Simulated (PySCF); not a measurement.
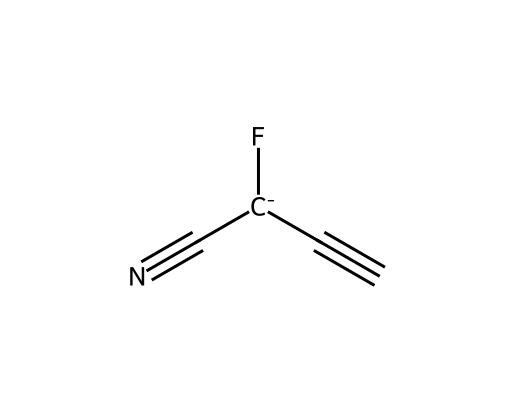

Source: calculation with PySCF.

The species has charge −1 and is a spin singlet.

Transcribe the drawing into SMILES.

Answer. C#C[C-](F)C#N

Give the formula, hydrogens included.

Answer. C4HFN, charge -1.

An optimisation with PBE0-D3(BJ)/def2-SVP gave a structure of which point group?

Answer. C1.

Cost: the PBE0-D3(BJ)/def2-SVP geometry optimisation behind this (7 atoms in its input) took 20 s (wall time) on one thread (processor not recorded).
